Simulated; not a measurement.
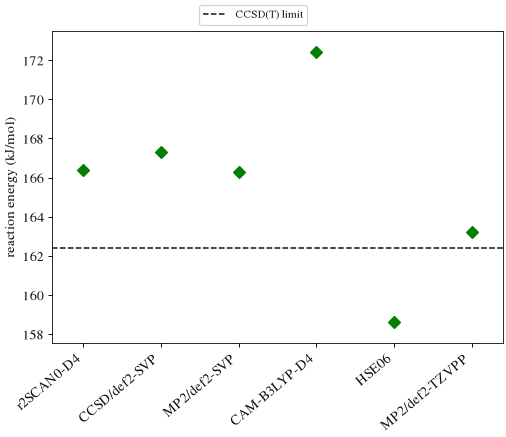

Electronic reaction energy of ZnSiH₃OF (F[SiH2][O][ZnH]) + CH₄ (C) → CH₆OSiZn (C[SiH2][O][ZnH]) + HF (F) (SMILES in brackets) at several levels (functionals in def2-TZVPP unless a basis is named), isolated molecules at PBE0-D4 triple-zeta geometries, minima by their frequencies, no zero-point or thermal terms. The line is frozen-core CCSD(T) at the basis limit (MP2 extrapolated from triple and quadruple zeta, plus CCSD(T) less MP2 in a smaller set). Choice of cores on heavy atoms: Zn/Cu 3s3p. No dispersion term is added to HSE06. The distance of CCSD/def2-SVP, MP2/def2-SVP and MP2/def2-TZVPP to the limit includes basis error.

Which level comes closest to the line (CCSD(T) limit), and which misses most?

Answer. Closest MP2/def2-TZVPP (163.2 kJ/mol), against 162.4 kJ/mol; farthest CAM-B3LYP-D4 (172.4 kJ/mol).

What range do the values span, the line included?

Answer. From 158.6 kJ/mol (HSE06) to 172.4 kJ/mol (CAM-B3LYP-D4).

Note: no scalar relativity up to krypton; one conformer of each flexible molecule.
